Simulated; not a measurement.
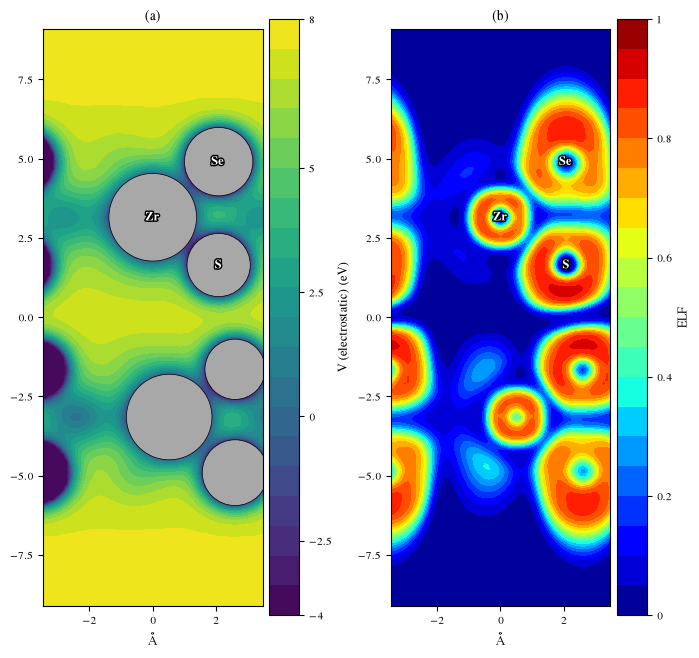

The picture shows: ZrSeS (slab). (a) electrostatic potential (local pseudopotential plus Hartree) felt by an electron; (b) ELF on the (110) plane of the calculation cell, a cut from vacuum to vacuum. Grey discs cover the atomic cores in the potential map.

These are results of an electronic-structure code, DFT PBE+D3(BJ), scalar-relativistic, plane waves, PAW, not measurements.

Core electrons are frozen (PAW), and the valence fields are smoothed inside the atomic spheres.

```xyz
6
Lattice="3.6034 0.0000 0.0000 -1.8017 3.1206 0.0000 0.0000 0.0000 24.0250" Properties=species:S:1:pos:R:3 pbc="T T T"
Zr    0.0000    0.0000    6.2556
S     0.0000    2.0804    7.7625
Se    0.0000    2.0804    4.4999
Zr   -0.3003    0.5201   12.5595
S    -0.3003    2.6005   11.0525
Se   -0.3003    2.6005   14.3151
```

What does the map show?

The plane passes through Zr, S and Se nuclei.
Atoms just off the plane (Zr, 0.3 Å away, S, 0.3 Å away and Se, 0.3 Å away) can leave unmarked features too.
Zr–S (2.57 Å): the ELF peaks at about 0.85 in the valence shell of S, 0.8 Å from its nucleus, and is about 0.40 at the midpoint.
Zr–Se (2.72 Å): the ELF is about 0.50 at the midpoint.
The features right at Zr lie inside the PAW spheres, where the map follows smoothed inner orbitals and isn't to be read closely.
Outside the cores the potential energy rises away from the atoms and is highest in the vacuum; its zero is arbitrary.

Does the calculation give a band gap?

It is gapped, with a Kohn–Sham gap of 0.64 eV on the k-point mesh, an upper bound to the gap of this method.

The PBE+D3(BJ) single point behind this (6 atoms in its input) needed 2.1 min of wall time on one thread of Arm Neoverse N1, with a peak memory of 0.62 GiB. Launch command: `dft run input.yaml --threads 1 --pin off --max-ram 3072MiB --backend cpu --events-out ev --progress --plain --runs-dir out`. The host was shared, and the program was a development build.
